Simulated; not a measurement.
## Run report: CH3AlO2S, nudged elastic band

The run: nudged elastic band of CH3AlO2S. Method and program: RKS CAM-B3LYP-D4/cc-pVDZ.

It belongs to a series of runs on one base structure; here: band between the two ends. Figures and captions count atoms from 1; the log counts them from 0 in places.

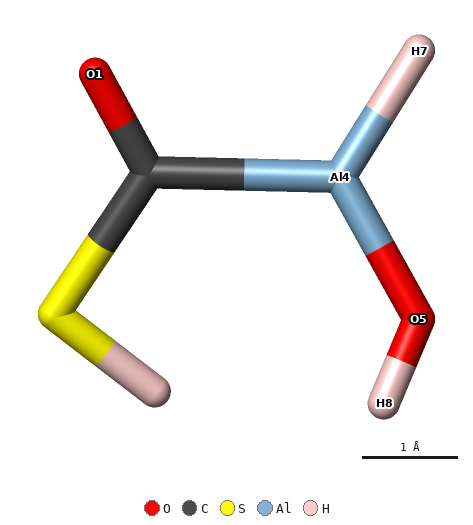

*The starting structure (stick view, seen on its broad side; atoms are numbered from 1 in the order of the input). Sticks mark near contacts.*

Input file
```yaml
crystal:
  periodic: [false, false, false]
  atoms:
    - { symbol: O, position_ang: [1.542642, -1.310372, 1.315705] }
    - { symbol: C, position_ang: [0.899636, -0.415082, 0.828557] }
    - { symbol: S, position_ang: [1.013048, 1.258079, 1.562257] }
    - { symbol: Al, position_ang: [-0.282556, -0.805626, -0.753787] }
    - { symbol: O, position_ang: [-1.431909, 0.349466, -1.283683] }
    - { symbol: H, position_ang: [0.174782, 1.842666, 0.674294] }
    - { symbol: H, position_ang: [-0.172131, -2.171384, -1.516163] }
    - { symbol: H, position_ang: [-1.651413, 1.195152, -0.882979] }
basis:
  gaussian: { orbitals: cc-pVDZ }
hamiltonian:
  xc: cam_b3lyp
  dispersion: d4
neb:
  order_check: false
  images: 7
  f_tol: 0.03
  max_iterations: 60
  initial_path: idpp
  final_atoms:
    - { symbol: O, position_ang: [1.81564851, -1.19111488, 1.06043893] }
    - { symbol: C, position_ang: [0.9741086, -0.38302774, 0.75885904] }
    - { symbol: S, position_ang: [0.93535317, 1.22424469, 1.6356309] }
    - { symbol: Al, position_ang: [-0.33658497, -0.82912378, -0.7031711] }
    - { symbol: O, position_ang: [-1.35323503, 0.38447024, -1.35835759] }
    - { symbol: H, position_ang: [-0.14464574, 1.70286095, 0.97341852] }
    - { symbol: H, position_ang: [-0.43713436, -2.28948093, -1.26734593] }
    - { symbol: H, position_ang: [-1.36141118, 1.32407044, -1.15527177] }
```

Run on 2 threads of Arm Neoverse V1, 24 GiB of memory available, shared host.

Launched with:
```bash
dft run input.yaml --threads 2 --pin off --max-ram 3072MiB --backend cpu --events-out ev --progress --plain --runs-dir out
```

The program's output
```
Engine: dft, aarch64-unknown-linux-gnu
Functional definition: CAM-B3LYP
  parameter alpha = 0.19
  parameter beta = 0.46
  parameter omega = 0.33/bohr
  parameter ac = 0.81
  exchange = (1 - alpha - beta)*b88_x + beta*b88_x_sr(omega) + alpha*exact_x + beta*exact_x_lr(omega)
  correlation = (1 - ac)*vwn5_c + ac*lyp_c
997 factors; integrals over basis functions are off by at most 3.9e-4 eV
325 factors; integrals over basis functions are off by at most 1.2e-6 eV
mean field evaluation 1: about -22604.0173 eV, gradient 6.4e1 eV
mean field evaluation 2: about -22590.7963 eV, gradient 1.1e2 eV
mean field evaluation 4: about -22611.5785 eV, gradient 6.0e0 eV
mean field evaluation 8: about -22611.6737 eV, gradient 1.4e-1 eV
mean field evaluation 16: about -22611.6739 eV, gradient 3.9e-5 eV
mean field -22611.67385806 eV, -830.9636875406 hartree, gradient 3.9e-5 eV, S^2 0.000000; 0 other end points of the search recorded, 0 dependent functions left out
the calculation of the forces begins
reference -22611.67398031 eV, -830.9636920332 hartree; 27, 27 occupied and 66, 66 virtual orbitals, 997 factors
997 factors; integrals over basis functions are off by at most 4.1e-4 eV
325 factors; integrals over basis functions are off by at most 1.2e-6 eV
mean field evaluation 32: about -22611.6739 eV, gradient 4.0e-5 eV
mean field -22611.67387156 eV, -830.9636880368 hartree, gradient 3.9e-5 eV, S^2 0.000000; 0 other end points of the search recorded, 0 dependent functions left out
[... from here on the field's lines of each further geometry are left out, up to the last ...]
NEB iter   1: max|band force component| = 2.472e-1 eV/Å  barrier→ = 0.0027 eV  barrier← = 0.0027 eV  CI = image 4  Δτ_max = 0.0159 Å  (261 SCF iters)
NEB iter   2: max|band force component| = 8.015e-2 eV/Å  barrier→ = 0.0005 eV  barrier← = 0.0005 eV  CI = image 4  Δτ_max = 0.0048 Å  (201 SCF iters)
the calculation of the forces begins
reference -22611.67401439 eV, -830.9636932858 hartree; 27, 27 occupied and 66, 66 virtual orbitals, 997 factors
997 factors; integrals over basis functions are off by at most 4.0e-4 eV
325 factors; integrals over basis functions are off by at most 1.7e-6 eV
mean field evaluation 352: about -22611.6413 eV, gradient 1.3e0 eV
mean field -22611.67382391 eV, -830.9636862857 hartree, gradient 7.0e-6 eV, S^2 0.000000; 1 other end points of the search recorded, 0 dependent functions left out
the calculation of the forces begins
reference -22611.67394465 eV, -830.9636907227 hartree; 27, 27 occupied and 66, 66 virtual orbitals, 997 factors
NEB iter   3: max|band force component| = 1.987e-2 eV/Å  barrier→ = 0.0002 eV  barrier← = 0.0002 eV  CI = image 4  Δτ_max = 0.0000 Å  (415 SCF iters)
```

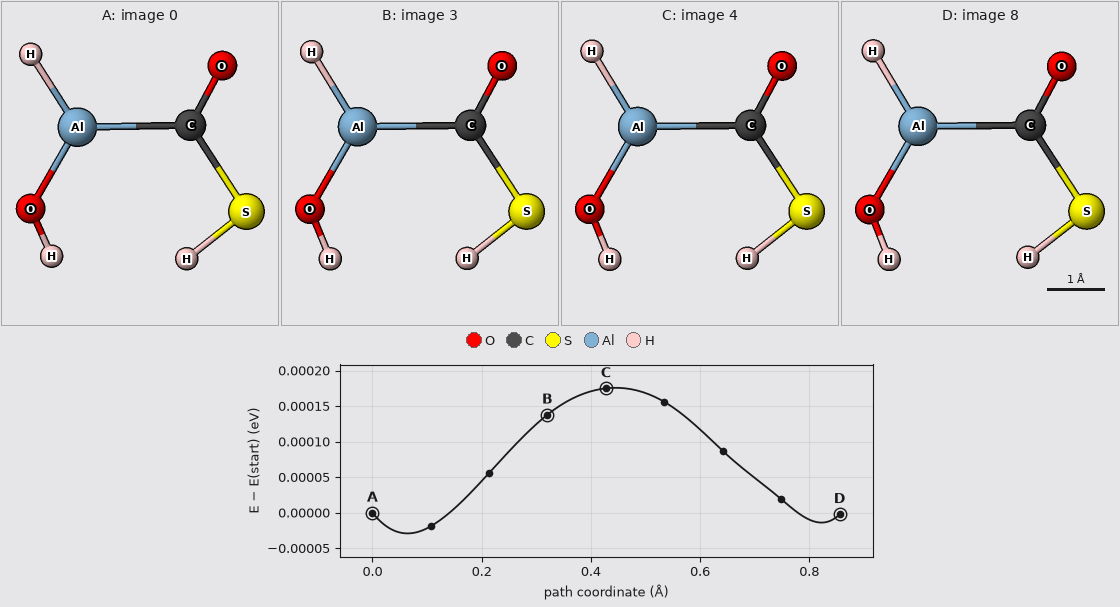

*Images of the last band (counted from 0; ball-and-stick, seen on its broad side) above the energy along the path; the line is a cubic interpolation that uses the forces.*

The highest image is number 4, 0.000 eV above the start and 0.000 eV above the end (the climbing image); start and end have the same energy. The path is 0.86 Å long. The band converged in 3 iterations.

```
Total energy: -22611.83282488 eV, -830.9695294635 hartree
Atom 0 at     1.553422    -1.317398     1.300566 Å, force    -0.007193     0.016031    -0.014143 eV/Å
Atom 1 at     0.858680    -0.434557     0.863376 Å, force    -0.001208    -0.019795     0.016842 eV/Å
Atom 2 at     0.843088     1.182940     1.717651 Å, force     0.002108     0.002593    -0.000127 eV/Å
Atom 3 at    -0.252656    -0.793190    -0.777542 Å, force     0.015362    -0.018047    -0.003452 eV/Å
Atom 4 at    -1.265930     0.420546    -1.436497 Å, force    -0.001460     0.008565     0.006409 eV/Å
Atom 5 at    -0.041606     1.763587     0.873524 Å, force     0.001133     0.000691    -0.001427 eV/Å
Atom 6 at    -0.201529    -2.197009    -1.476351 Å, force    -0.001819     0.005626     0.003213 eV/Å
Atom 7 at    -1.401370     1.317979    -1.120526 Å, force    -0.006923     0.004338    -0.007315 eV/Å
Dipole moment:    -0.326453     0.374660    -0.222443 e Å
this run last wrote the band of iteration 3 to [file]
```

The last band as extended XYZ (Å, eV, eV/Å)
```
8
Properties=species:S:1:pos:R:3:forces:R:3 image=0 energy=-22611.83288
O     1.5426   -1.3104    1.3157    0.0025  -0.0003   0.0023
C     0.8996   -0.4151    0.8286   -0.0020   0.0012  -0.0024
S     1.0130    1.2581    1.5623    0.0017  -0.0019   0.0014
Al   -0.2826   -0.8056   -0.7538   -0.0018   0.0115   0.0050
O    -1.4319    0.3495   -1.2837    0.0012  -0.0014   0.0003
H     0.1748    1.8427    0.6743   -0.0012  -0.0020  -0.0014
H    -0.1721   -2.1714   -1.5162   -0.0003  -0.0062  -0.0038
H    -1.6514    1.1952   -0.8830   -0.0001  -0.0009  -0.0015
8
Properties=species:S:1:pos:R:3:forces:R:3 image=1 energy=-22611.83290
O     1.5458   -1.3141    1.3111   -0.0034   0.0077  -0.0069
C     0.8905   -0.4202    0.8374   -0.0005  -0.0097   0.0087
S     0.9727    1.2395    1.6035    0.0005   0.0014  -0.0008
Al   -0.2752   -0.8023   -0.7594    0.0073  -0.0076  -0.0029
O    -1.3924    0.3671   -1.3246   -0.0003   0.0034   0.0040
H     0.1233    1.8250    0.7268    0.0011   0.0005  -0.0002
H    -0.1781   -2.1794   -1.5045   -0.0011   0.0029   0.0015
H    -1.5945    1.2272   -0.9462   -0.0036   0.0015  -0.0034
8
Properties=species:S:1:pos:R:3:forces:R:3 image=2 energy=-22611.83282
O     1.5484   -1.3164    1.3068   -0.0058   0.0124  -0.0108
C     0.8804   -0.4251    0.8461   -0.0004  -0.0160   0.0131
S     0.9307    1.2209    1.6431    0.0014   0.0026  -0.0003
Al   -0.2678   -0.7995   -0.7655    0.0121  -0.0132  -0.0034
O    -1.3515    0.3848   -1.3635   -0.0014   0.0062   0.0052
H     0.0700    1.8065    0.7778    0.0015   0.0008  -0.0008
H    -0.1849   -2.1865   -1.4940   -0.0015   0.0045   0.0023
H    -1.5332    1.2584   -1.0065   -0.0058   0.0026  -0.0054
8
Properties=species:S:1:pos:R:3:forces:R:3 image=3 energy=-22611.83274
O     1.5510   -1.3175    1.3034   -0.0072   0.0152  -0.0131
C     0.8697   -0.4300    0.8547   -0.0002  -0.0195   0.0155
S     0.8873    1.2020    1.6810    0.0019   0.0031   0.0002
Al   -0.2602   -0.7965   -0.7716    0.0146  -0.0167  -0.0033
O    -1.3093    0.4027   -1.4006   -0.0019   0.0079   0.0057
H     0.0147    1.7858    0.8264    0.0015   0.0010  -0.0010
H    -0.1928   -2.1924   -1.4847   -0.0017   0.0055   0.0029
H    -1.4685    1.2888   -1.0644   -0.0070   0.0036  -0.0068
8
Properties=species:S:1:pos:R:3:forces:R:3 image=4 energy=-22611.83270
O     1.5534   -1.3174    1.3006   -0.0072   0.0160  -0.0141
C     0.8587   -0.4346    0.8634   -0.0012  -0.0198   0.0168
S     0.8431    1.1829    1.7177    0.0021   0.0026  -0.0001
Al   -0.2527   -0.7932   -0.7775    0.0154  -0.0180  -0.0035
O    -1.2659    0.4205   -1.4365   -0.0015   0.0086   0.0064
H    -0.0416    1.7636    0.8735    0.0011   0.0007  -0.0014
H    -0.2015   -2.1970   -1.4764   -0.0018   0.0056   0.0032
H    -1.4014    1.3180   -1.1205   -0.0069   0.0043  -0.0073
8
Properties=species:S:1:pos:R:3:forces:R:3 image=5 energy=-22611.83272
O     1.5564   -1.3156    1.2992   -0.0063   0.0160  -0.0134
C     0.8474   -0.4393    0.8719   -0.0017  -0.0199   0.0163
S     0.7963    1.1642    1.7510    0.0022   0.0023   0.0000
Al   -0.2449   -0.7902   -0.7834    0.0144  -0.0167  -0.0031
O    -1.2205    0.4396   -1.4689   -0.0014   0.0081   0.0055
H    -0.1009    1.7380    0.9154    0.0013   0.0006  -0.0008
H    -0.2121   -2.2006   -1.4697   -0.0020   0.0054   0.0031
H    -1.3296    1.3468   -1.1712   -0.0064   0.0040  -0.0076
8
Properties=species:S:1:pos:R:3:forces:R:3 image=6 energy=-22611.83279
O     1.5595   -1.3126    1.2982   -0.0041   0.0149  -0.0121
C     0.8361   -0.4437    0.8801   -0.0047  -0.0175   0.0159
S     0.7487    1.1452    1.7831    0.0022   0.0012  -0.0009
Al   -0.2372   -0.7869   -0.7890    0.0127  -0.0128  -0.0036
O    -1.1742    0.4586   -1.5001   -0.0008   0.0061   0.0052
H    -0.1607    1.7112    0.9552    0.0017   0.0001  -0.0007
H    -0.2240   -2.2032   -1.4638   -0.0020   0.0046   0.0029
H    -1.2561    1.3742   -1.2196   -0.0050   0.0034  -0.0067
8
Properties=species:S:1:pos:R:3:forces:R:3 image=7 energy=-22611.83286
O     1.5627   -1.3082    1.2980   -0.0017   0.0147  -0.0100
C     0.8248   -0.4479    0.8880   -0.0092  -0.0148   0.0148
S     0.6997    1.1261    1.8134    0.0026  -0.0004  -0.0020
Al   -0.2296   -0.7834   -0.7946    0.0101  -0.0060  -0.0052
O    -1.1265    0.4779   -1.5293    0.0003   0.0015   0.0050
H    -0.2213    1.6829    0.9919    0.0030  -0.0013  -0.0007
H    -0.2373   -2.2047   -1.4587   -0.0020   0.0037   0.0025
H    -1.1804    1.4003   -1.2645   -0.0032   0.0027  -0.0046
8
Properties=species:S:1:pos:R:3:forces:R:3 image=8 energy=-22611.83288
O     1.5640   -1.3027    1.2997    0.0003   0.0003  -0.0029
C     0.8098   -0.4533    0.8975   -0.0038   0.0079   0.0116
S     0.6477    1.1066    1.8431   -0.0059  -0.0053  -0.0134
Al   -0.2221   -0.7801   -0.8004    0.0067  -0.0028  -0.0027
O    -1.0750    0.4981   -1.5582   -0.0004   0.0076   0.0042
H    -0.2826    1.6537    1.0250    0.0073  -0.0042   0.0054
H    -0.2507   -2.2051   -1.4558   -0.0020   0.0027   0.0017
H    -1.0991    1.4257   -1.3067   -0.0021  -0.0061  -0.0039
```

Key numbers

- outcome: converged
- highest image above the start: 0.000 eV
- highest image above the end: 0.000 eV
- wall time: 74 s (CPU time 2.4 min)
- peak memory: 0.23 GiB

Remarks

Whether the highest image is a saddle point, and of what order, was not checked.
